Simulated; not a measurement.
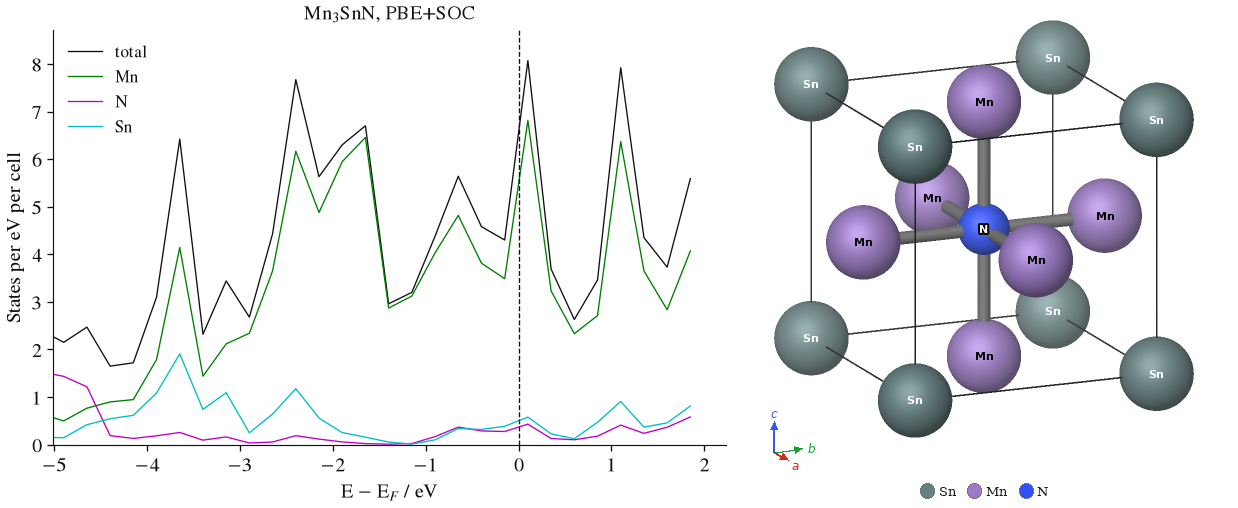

Figure made from data computed with an electronic-structure code.

Density of states, beside the structure. Energies are counted from the Fermi level. The partial curves are projected on Löwdin-orthogonalised atomic shells.

This input was run:

```
crystal:
  lattice:
    - [4.10549583, 0.0, 0.0]
    - [0.0, 4.10549583, 0.0]
    - [0.0, 0.0, 4.10549583]
  atoms:
    - { symbol: Sn, position: [0.0, 0.0, 0.0] }
    - { symbol: Mn, position: [0.0, 0.5, 0.5], spin: 4.5, spin_axis: [-0.66007, -0.17464, -0.73062] }
    - { symbol: Mn, position: [0.5, 0.0, 0.5], spin: 4.5, spin_axis: [-0.66007, -0.17464, -0.73062] }
    - { symbol: Mn, position: [0.5, 0.5, 0.0], spin: 4.5, spin_axis: [-0.66007, -0.17464, -0.73062] }
    - { symbol: "N", position: [0.5, 0.5, 0.5] }
kpoints:
  mp_grid: { grid: [6, 6, 6], shift: [0, 0, 0] }
magnetization:
  noncollinear: true
  spin_orbit: true
scf:
  occupations: { method: fermi_dirac }
  lower_state_search: "off"
  max_iter: 200
hamiltonian:
  pseudopotentials: { kind: paw_fr }
  xc: pbe
basis:
  ecutwfc: 420
  fft_grid_basis: typed
output:
  forces: true
  stress: true
  eigenvalues: true
  bader: true
  populations: true
  elf: true
  write_potential: true
  volumetric_format: npy
  dos:
    e_range: [-12, 8]
    de: 0.05
    projected: { site_lists: { Mn: [Mn], "N": ["N"], Sn: [Sn] } }
    method: { smearing: { sigma: 0.1, scheme: gaussian } }
checkpoint:
  read: saved_state
```

Metal or insulator, and how many states lie at the Fermi level?

It is a metal. The density of states at the Fermi level is about 6.2 per eV and cell (mean within 0.25 eV), or 1.2 per atom.

What carries the states at the Fermi level?

By projected weight, the states within 0.3 eV of the Fermi level are Mn (85 %).

This magnetic state lies 98 meV an atom above the lowest one found. The run is magnetic, with a net spin moment of 8.9 μB a cell, so time reversal doesn't pair the spinor levels. The structure was built from a prototype or by substitution, so it need not be a known phase. The cell is at −7 GPa in this functional.

The run behind this (5 atoms in its input) needed 3.2 min on 2 threads (processor not recorded). The program was a development build.
